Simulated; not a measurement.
# Monolayer SiGe (honeycomb type, a generated structure): simulated STM

Aim: relax monolayer SiGe (honeycomb type, a generated structure), then simulate its STM images at several biases.

Program: an electronic-structure code. Level of theory: DFT PBE+D3(BJ), scalar-relativistic, plane waves, PAW. These are calculated values, not measurements.

### Step 1. The system as given

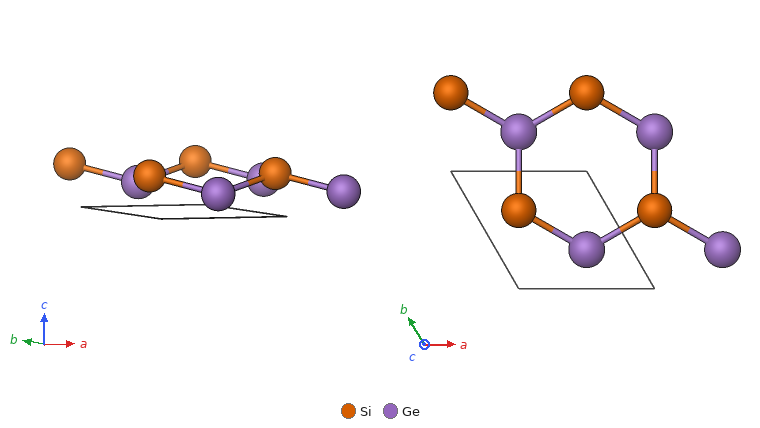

Start, viewed from the side (left, normal up) and from above (right); silicon orange, germanium purple; 2×2 surface cells, with atoms on the cell's edges repeated; the outline under the slab is one cell, and the vacuum is left out.

As a file:

```xyz
2
Lattice="3.9202 0.0000 0.0000 -1.9601 3.3950 0.0000 0.0000 0.0000 17.4620" Properties=species:S:1:pos:R:3 pbc="T T T"
Si    0.0000    2.2633    8.9620
Ge    1.9601    1.1317    8.5000
```

Free-standing sheet.

### Step 2. Relaxing the sheet and its cell in the plane

The input, input.yaml:

```yaml
crystal:
  lattice:
    - [3.92019999, 0.0, 0.0]
    - [-1.9601, 3.39499278, 0.0]
    - [0.0, 0.0, 17.4620001036]
  atoms:
    - { symbol: Si, position: [0.33333333, 0.66666667, 0.5132287281] }
    - { symbol: Ge, position: [0.66666667, 0.33333333, 0.4867712719] }
basis:
  ecutwfc: 420.0
  fft_grid_basis: typed
kpoints:
  mp_grid: { grid: [12, 12, 1] }
hamiltonian:
  xc: pbe
  dispersion: d3bj
scf:
  occupations: { method: gaussian, width: 0.05 }
output:
  forces: true
  eigenvalues: true
  stress: true
efield:
  axis: 3
  dipole_correction: true
  ramp_width: 0.04
relax:
  adjacent_minimum: "off"
  f_tol: 0.02
  max_steps: 60
  cell: { fix: [c, alpha, beta], stress_tol: 0.05 }
```

Started as:

```bash
> dft run input.yaml --threads 1 --pin off --max-ram 2211MiB --backend cpu --events-out ev --progress --plain --runs-dir out
```

Output, shortened:

```text
Warning: RAYON_NUM_THREADS=1 ignored (pool sized by the plan → 1); use --threads N
[...]
Pseudopotentials: kind: paw
Pseudopotential: Si, paw, valence charge 4, recommended cutoff 420 eV (normal), Si.paw
Pseudopotential: Ge, paw, valence charge 14, recommended cutoff 420 eV (normal), Ge.paw
Functional definition: PBE
[...]
Crystal: 2 atoms, lattice volume = 232.403 Å³
Basis set: ecut = 420 eV, 4583 PW (Γ), exchange–correlation on 54×54×240 points (8 copies of the dense FFT grid, shifted against one another)
Bands: 13, of which v1, the nominal top of the filled ones, is band 9 counted from 1 (8 counted from 0)
Symmetry: 6 space group operations
Space group: P3m1 (ITA 156), of the structure as read, at distance tolerance 6.1e-5 Å
k-points: 19 of 144 (time reversal used)
[...]
SCF iter   1: F=—  HF=-4929.940409 eV  |F-HF|=—  |Δ(HF+E_count)|=         —  Δρ=8.26e-4  dr2=2.33e-3  ethr=1.77e-3  p=-0.014 e·Å  D=-1.09e-2 V/Å  ΔV_dip=0.19 eV  dr2_dipole=1.28e-4  V_vac-E_F(+/−)=4.62/4.43 eV  ⟨swp⟩=6.9  Hψ=1709  notcnv=0
[...]
relax step   1: F+E_penalty+E_count = -4929.94292008 eV  Δ(F+E_penalty+E_count) = +0.000e0 eV  max|allowed force component| = 2.762e-1 eV/Å  Δτ_max = 0.0000 Å  P = +0.197 GPa  Ω = 232.403 Å³  fix = [c, alpha, beta]  reactions: c +0.086 GPa  (6 SCF iters, dr2 threshold 1.00e-7 eV, accepted)
[...]
SCF converged after 5 iterations
Free energy (F): -4929.962285 eV
[...]
E sigma→0 (E₀):  -4929.961895 eV
Entropy (-TS):   -0.000780 eV (-0.390 meV/atom)
Fermi energy:    -2.334798 eV
Dipole field:    D = -0.005649 V/Å  (p = -0.007262 e·Å, saw-weighted, corrected)
Work function:   Φ+ = 4.5792 eV   Φ− = 4.4805 eV
Levels:          The Fermi level and band energies are counted from a zero that moves with the ramp; work functions are not
[...]
--- Forces (eV/Å), atoms counted from 1 ---
  atom   1  Si     0.00000000    -0.00000000     0.01195994
  atom   2  Ge    -0.00000000     0.00000000    -0.01195930
[...]
--- Stress (GPa, compression-positive) ---
       -0.007439       0.000000       0.000000
        0.000000      -0.007439       0.000000
        0.000000       0.000000       0.002758
  P = ⅓ Tr σ = -0.0040 GPa (-0.040 kbar)
--- Band table (eV; the first three rows and the last of 19) ---
  k-point 0: bands = ["-26.7266", "-26.6966", "-26.6966", "-26.6564", "-26.6564", "-13.6417", "-5.6176", "-3.1473", "-3.1473", "-1.0838", "0.0845", "1.1735", "1.1735"]
[...]
--- Relaxed structure (4 steps of the walk, 4 accepted, 1 SCFs on fresh bases) ---
  F+E_penalty+E_count = -4929.96228528 eV   max|allowed force component| = 1.196e-2 eV/Å   (the final SCF, on the basis selected at the relaxed cell)
  cell:  # Å, volume = 232.6130 Å³
    - [3.921974077947533, 2.8880577436121326e-9, 1.239607060679317e-82]
    - [-1.9609870414748978, 3.3965291830425843, 8.680100981893338e-84]
    - [5.52166181938604e-82, 3.6343902235369746e-82, 17.4620001036]
  atoms:
    - { symbol: Si, position: [0.3333333333333333, 0.6666666666666664, 0.5167056073987499] }
    - { symbol: Ge, position: [0.6666666666666667, 0.3333333333333333, 0.48329439260125] }
```

Run time: 15 s. Hardware: 1 thread of Intel Xeon 6975P-C (Granite Rapids), shared host; peak memory 0.45 GiB.

The steps of the relaxation:

| step | energy from step 1 (eV/cell) | largest force component (eV/Å) |
| --- | --- | --- |
| 1 | 0.0000 | 0.2762 |
| 2 | -0.0131 | 0.1736 |
| 3 | -0.0182 | 0.0860 |
| 4 | -0.0194 | 0.0119 |
| 5 | -0.0194 | 0.0120 |

Step 1 is the start. Step 5 repeats the geometry before it on a plane-wave basis chosen anew for that cell, so its energy need not be comparable with the rows above.

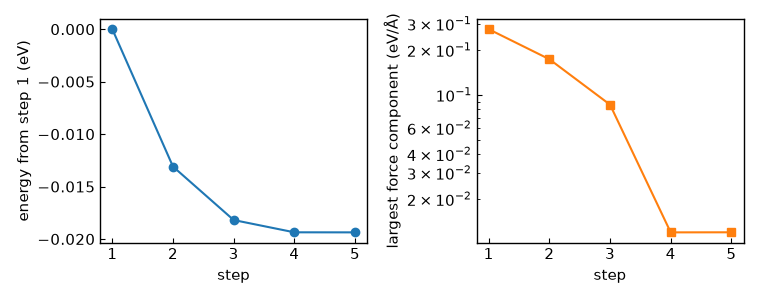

Energy and largest force along the relaxation.

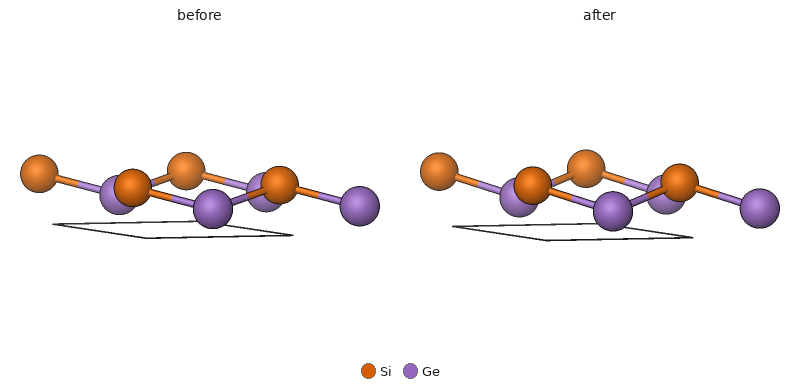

The structure before (left) and after (right) the relaxation, drawn at the same scale. The change is too small to see at this scale.

|  | before | after | change |
| --- | --- | --- | --- |
| a (Å) | 3.920 | 3.922 | +0.0 % |
| b (Å) | 3.920 | 3.922 | +0.0 % |
| γ (°) | 120.00 | 120.00 | -0.0 % |
| thickness between outer atoms (Å) | 0.462 | 0.583 | +26.3 % |

A dipole layer in the vacuum cancels the field that periodic copies would set up if the slab's two faces differ.

This gives work function 4.58 eV (top face), 4.48 eV (bottom face); dipole along +c -0.007 e·Å per cell.

### Step 3. The cell for the images

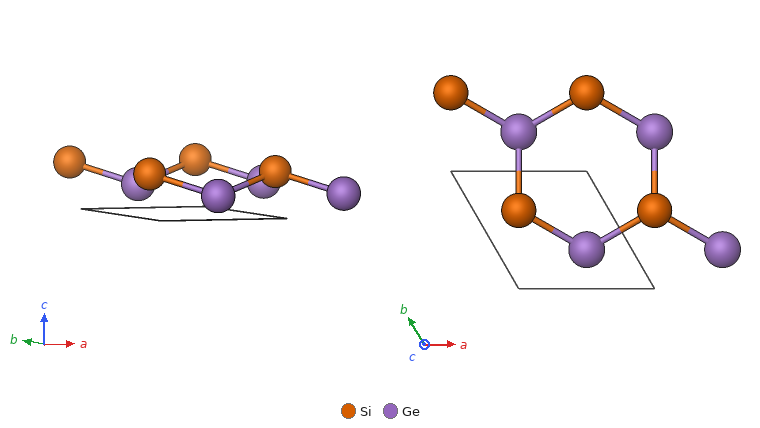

Clean surface before relaxation, seen from the side (left, normal up) and from above (right); silicon orange, germanium purple. 2×2 surface cells are drawn, with atoms on the cell's edges repeated; the outline under the slab is one cell, and the vacuum is left out.

### Step 4. Relaxing the atoms

The input, input.yaml:

```yaml
crystal:
  lattice:
    - [3.9219740779, 2.9e-09, 0.0]
    - [-1.9609870415, 3.396529183, 0.0]
    - [0.0, 0.0, 17.5834266363]
  atoms:
    - { symbol: Si, position: [0.3333333333, 0.6666666667, 0.5165902429] }
    - { symbol: Ge, position: [0.6666666667, 0.3333333333, 0.4834097571] }
basis:
  ecutwfc: 420.0
  fft_grid_basis: typed
kpoints:
  mp_grid: { grid: [9, 9, 1] }
hamiltonian:
  xc: pbe
  dispersion: d3bj
scf:
  occupations: { method: gaussian, width: 0.05 }
output:
  forces: true
  eigenvalues: true
efield:
  axis: 3
  dipole_correction: true
  ramp_width: 0.04
relax:
  adjacent_minimum: "off"
  f_tol: 0.04
  max_steps: 40
```

Started as:

```bash
> dft run input.yaml --threads 1 --pin off --max-ram 2211MiB --backend cpu --events-out ev --progress --plain --runs-dir out
```

Output, shortened:

```text
Warning: RAYON_NUM_THREADS=1 ignored (pool sized by the plan → 1); use --threads N
[...]
Pseudopotentials: kind: paw
Pseudopotential: Si, paw, valence charge 4, recommended cutoff 420 eV (normal), Si.paw
Pseudopotential: Ge, paw, valence charge 14, recommended cutoff 420 eV (normal), Ge.paw
Functional definition: PBE
[...]
Crystal: 2 atoms, lattice volume = 234.231 Å³
Basis set: ecut = 420 eV, 4583 PW (Γ), exchange–correlation on 54×54×240 points (8 copies of the dense FFT grid, shifted against one another)
Bands: 13, of which v1, the nominal top of the filled ones, is band 9 counted from 1 (8 counted from 0)
Symmetry: 6 space group operations
Space group: P3m1 (ITA 156), of the structure as read, at distance tolerance 6.2e-5 Å
k-points: 12 of 81 (time reversal used)
[...]
E sigma→0 (E₀):  -4929.957017 eV
Entropy (-TS):   -0.001388 eV (-0.694 meV/atom)
Fermi energy:    -2.349545 eV
Dipole field:    D = -0.005615 V/Å  (p = -0.007268 e·Å, saw-weighted, corrected)
Work function:   Φ+ = 4.5788 eV   Φ− = 4.4800 eV
Levels:          The Fermi level and band energies are counted from a zero that moves with the ramp; work functions are not
[...]
--- Forces (eV/Å), atoms counted from 1 ---
  atom   1  Si     0.00000000     0.00000000     0.01258192
  atom   2  Ge    -0.00000000    -0.00000000    -0.01250124
[...]
--- Band table (eV; the first three rows and the last of 12) ---
  k-point 0: bands = ["-26.7402", "-26.7101", "-26.7101", "-26.6699", "-26.6699", "-13.6562", "-5.6323", "-3.1617", "-3.1617", "-1.0986", "0.0696", "1.1588", "1.1588"]
[...]
--- Relaxed structure (2 steps of the walk, 2 accepted, 0 SCFs on fresh bases) ---
  F+E_penalty+E_count = -4929.95771125 eV   max|allowed force component| = 1.254e-2 eV/Å
  atoms:
    - { symbol: Si, position: [0.33333333333333326, 0.6666666666666667, 0.5165902429] }
    - { symbol: Ge, position: [0.6666666666666665, 0.3333333333333333, 0.48340975709999995] }
```

Wall time 3.7 s (1 thread of Intel Xeon 6975P-C (Granite Rapids), shared host); peak memory 0.42 GiB.

Relaxation path:

| step | energy from step 1 (eV/cell) | largest force component (eV/Å) |
| --- | --- | --- |
| 1 | 0.0000 | 0.0125 |
| 2 | 0.0000 | 0.0125 |

Step 1 is the start.

This gives work function 4.58 eV (top face), 4.48 eV (bottom face); dipole along +c -0.007 e·Å per cell.

(Continued in part 2 of 2.)
